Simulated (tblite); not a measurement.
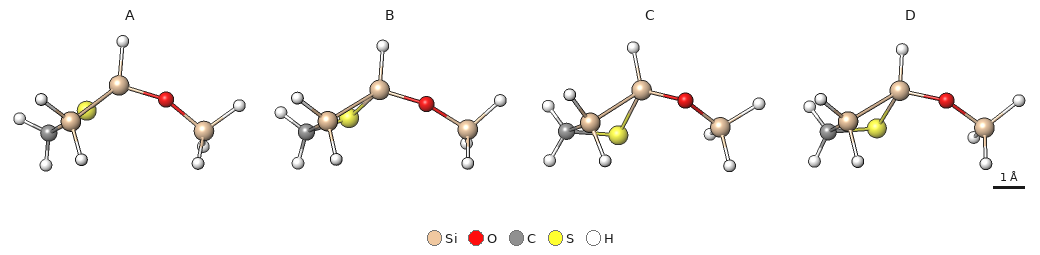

4 geometries from one relaxation of CH$_{8}$OSSi$_{3}$, in shuffled order. Style: ball-and-stick. Shown face on.

These are results of GFN2-xTB geometry optimisation, gas phase (tblite), not measurements. 

Order the frames from highest to lowest energy.

Answer. C, D, B, A. They are steps 0, 12, 36, 102, at +1.618 eV, +0.149 eV, +0.016 eV relative to the last. The largest move after the best rigid fit is that of the S atom, 0.98 Å. By element the largest moves are S 0.98 Å, O 0.75 Å, H 0.59 Å, Si 0.18 Å, C 0.13 Å. Some distances before and after: S–Si 2.534 → 2.966 Å, Si–Si 2.863 → 3.169 Å, O–Si 1.710 → 1.618 Å, C–Si 1.860 → 1.929 Å. Among the angles between lasting bonds that change: Si–O–Si 115.0° → 155.0°, Si–C–S 86.8° → 103.4°, O–Si–H 117.3° → 102.3°. Among other motions, torsion angles change about O–Si by about 45°, C–Si by about 30°, C–S by about 30°. Over 102 geometry steps the energy falls by 1.618 eV. Cost: 0.82 s on 1 thread of Arm Neoverse V1 (shared host).
